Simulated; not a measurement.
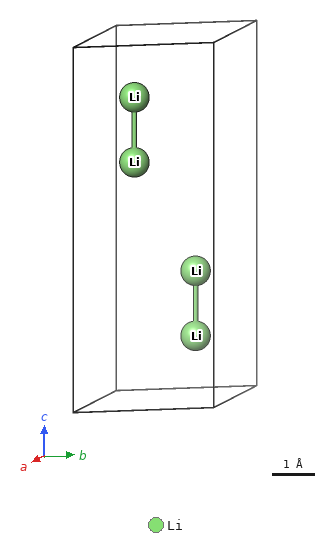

Figure 1. The input geometry (ball-and-stick view of the cell of the calculation, seen slightly off an axis).

**Li: single-point calculation**

- system: Li (P6₃/mmc, 4 atoms in the cell)
- method: DFT PBE, scalar-relativistic, plane waves, PAW, no spin polarisation

The structure was made by swapping elements on the sites of another compound; it need not be a known phase. It belongs to a series of runs on one base structure; here: O type (P6_3/mmc, No. 194). Figures and captions count atoms from 1; the log counts them from 0 in places.

Input:
```yaml
crystal:
  lattice:
    - [3.4424412981, 0.0, 0.0]
    - [-1.7212206491, 2.9812416152, 0.0]
    - [0.0, 0.0, 8.8379756299]
  atoms:
    - { symbol: Li, position: [0.3333333333, 0.6666666667, 0.161] }
    - { symbol: Li, position: [0.6666666667, 0.3333333333, 0.661] }
    - { symbol: Li, position: [0.3333333333, 0.6666666667, 0.339] }
    - { symbol: Li, position: [0.6666666667, 0.3333333333, 0.839] }
basis:
  ecutwfc: 420
kpoints:
  mp_grid: { grid: [6, 6, 2] }
hamiltonian:
  xc: pbe
scf:
  occupations: { method: gaussian, width: 0.1 }
  lower_state_search: "off"
output:
  forces: true
  stress: true
  eigenvalues: true
```

Hardware: 1 thread of an x86-64 CPU, shared host.

The program's output:
```
Engine: dft, x86_64-unknown-linux-gnu
Pseudopotentials: kind: paw
Pseudopotential: Li, paw, valence charge 3, recommended cutoff 420 eV (normal), Li.paw
Functional definition: PBE
  parameter kappa = 0.804
  parameter beta = 0.06672455060314922
  exchange = pbe_x(kappa = kappa, mu = beta*pi^2/3)
  correlation = pbe_c(beta = beta)
Crystal: 4 atoms, lattice volume = 90.702 Å³
Basis set: ecut = 420 eV, 1757 PW (Γ), exchange–correlation on 48×48×120 points (8 copies of the dense FFT grid, shifted against one another)
Bands: 10, of which v1, the nominal top of the filled ones, is band 6 counted from 1 (5 counted from 0)
Symmetry: 24 space group operations
Space group: P63/mmc (ITA 194), of the structure as read, at distance tolerance 4.5e-5 Å
k-points: 14 of 72
Non-local potential: Li, projectors of the file, l = 0: 3, l = 1: 2, l = 2: 1
PAW form: soft (Blöchl's): semilocal exchange-correlation on the pseudo side does not see the compensation charge
PAW one-centre angular grid: Li, 110 points (default); XC on 64 Gauss nodes
Initial density: superposition of atomic densities (neutral atoms: chi_scale 0, normalization atom), corrected by the library's trained network
Initial wavefunctions: pseudopotential atomic-orbital guess
Functional: x = pbe(κ = 0.804, μ = 0.2195149727645171), c = pbe(β = 0.06672455060314922)
SCF iter   1: F=—  HF=-815.421274 eV  |F-HF|=—  |Δ(HF+E_count)|=         —  Δρ=3.79e-3  dr2=1.77e-2  ethr=1.77e-3  ⟨swp⟩=4.7  Hψ=824  notcnv=0
preconditioner: auto → none  [insulator: Δε(μ)=0.296 eV  Ē_g=4.102 eV  σ=0.100 eV  W_gap=0.60  n_scr=4 (ndim 8)  ℏωp=7.8 eV  f_vac=0.000  D(μ)=1.97/eV (n_scr^D=4)  ε∞_Penn≈4.6]
SCF iter   2: F=—  HF=-815.411671 eV  |F-HF|=—  |Δ(HF+E_count)|=   9.60e-3  Δρ=1.80e-3  dr2=3.43e-3  ethr=1.48e-4  ⟨swp⟩=1.3  Hψ=262  notcnv=0
SCF iter   3: F=—  HF=-815.408074 eV  |F-HF|=—  |Δ(HF+E_count)|=   3.60e-3  Δρ=1.36e-4  dr2=9.62e-6  ethr=2.86e-5  ⟨swp⟩=2.4  Hψ=216  notcnv=0  defer=1
SCF iter   4: F=—  HF=-815.407493 eV  |F-HF|=—  |Δ(HF+E_count)|=   5.82e-4  Δρ=2.59e-5  dr2=2.97e-7  ethr=8.02e-8  ⟨swp⟩=2.1  Hψ=220  notcnv=0  defer=1
iter 5 did not close the SCF: its close was put off for the readings that it lacked (scf_convergence_deferred on its scf_iter line)
SCF iter   5: F=-815.407492 eV  HF=-815.407492 eV  |F-HF|=1.78e-9  |Δ(HF+E_count)|=   3.51e-7  Δρ=3.99e-6  dr2=5.71e-9  ethr=2.48e-9  ⟨swp⟩=2.0  Hψ=220  notcnv=0  defer=1
SCF iter   6: F=-815.407492 eV  HF=-815.407492 eV  |F-HF|=3.83e-10  |Δ(HF+E_count)|=   3.12e-9  Δρ=6.68e-7  dr2=6.30e-10  ethr=4.76e-11  ⟨swp⟩=1.4  Hψ=447  notcnv=0
SCF 1 converged in 6 iterations: F = -815.407492 eV  dr2 = 6.30e-10
  greatest PAW one-centre occupation: 1.000 electrons in one spin orbital (limit 2), on the Li atom at site 2 (counted from 0), in its partial waves of l = 0
SCF converged after 6 iterations
Free energy (F): -815.407492 eV
Harris-Foulkes:  -815.407492 eV  (|F-HF|=3.83e-10)
Internal energy: -815.398011 eV  (E = F + TS)
E sigma→0 (E₀):  -815.402752 eV
Entropy (-TS):   -0.009482 eV (-2.370 meV/atom)
Fermi energy:    0.497673 eV
--- Per-component energies (eV) ---
  E_band       = -383.968122
  E_kinetic    = 84.426260
  E_local      = -597.842818  (includes V_loc(G=0)·N_el)
  E_nonlocal   = -133.038820
  E_hartree    = 182.385869
  E_xc         = -39.989677
  E_vxc        = -51.478137  (∫ρ·V_xc dr)
  E_paw        = -84.080054  (= ΣΔE_a)
  E_vpaw       = -50.806356  (= ΣTr[D̂ρ^β])
  E_aug_tail   = 0.000059  (compensation charges beyond the density's cutoff)
  E_ewald      = -227.258830
  E_smearing   = -0.009482  (= −TS)
  E_closure    = 0.000000  (closes the sum)
  Σ components = -815.407492   (vs F -815.407492, Δ=0.00e0)
--- Forces (eV/Å), atoms counted from 1 ---
  atom   1  Li     0.00000000     0.00000000    -3.52577881
  atom   2  Li    -0.00000000    -0.00000000    -3.52577881
  atom   3  Li    -0.00000000     0.00000000     3.52577881
  atom   4  Li     0.00000000    -0.00000000     3.52577881
  max |Σ_I F_I| component: 1.16e-18 eV/Å
--- Stress (GPa, compression-positive) ---
       -7.005981       0.000000       0.000000
        0.000000      -7.005981       0.000000
        0.000000       0.000000      15.966095
  P = ⅓ Tr σ = 0.6514 GPa (6.514 kbar)
--- Band table (eV; the first three rows and the last of 14) ---
  k-point 0: bands = ["-48.0505", "-48.0490", "-47.2260", "-47.2244", "-2.6240", "-1.1654", "-0.9197", "2.4402", "5.0852", "8.2862"]
  k-point 1: bands = ["-48.0497", "-48.0497", "-47.2252", "-47.2252", "-2.2255", "-2.2255", "0.8151", "0.8151", "7.1011", "7.1011"]
  k-point 2: bands = ["-48.0496", "-48.0483", "-47.2255", "-47.2240", "-2.2967", "-0.8932", "-0.5027", "2.8441", "5.3578", "6.6095"]
  k-point 13: bands = ["-48.0461", "-48.0461", "-47.2231", "-47.2231", "1.2640", "1.2640", "1.3409", "1.3409", "3.9176", "3.9176"]
```

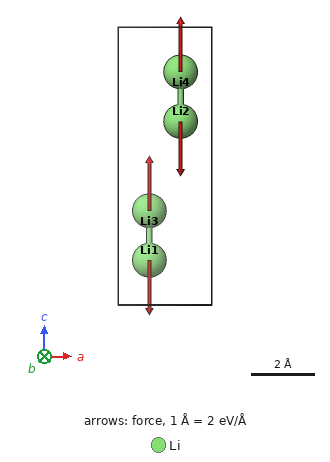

Figure 2. Forces on the atoms as red arrows (ball-and-stick view of the cell of the calculation, along the b axis; atoms are numbered from 1 in the order of the input). The largest act on all 4 Li atoms (3.53 eV/Å). The geometry is not a stationary point of this energy.

Summary:

```tsv
quantity	value
outcome	converged
space group (tolerance 0.01 Å)	P6₃/mmc (194)
electrons treated	12
free energy	−815.4075 eV
Fermi energy	0.498 eV
gap on the k-point mesh	none (metallic)
pressure	0.65 GPa
largest force (length of the vector)	3.526 eV/Å
wall time	0.64 s
peak memory	0.42 GiB
```
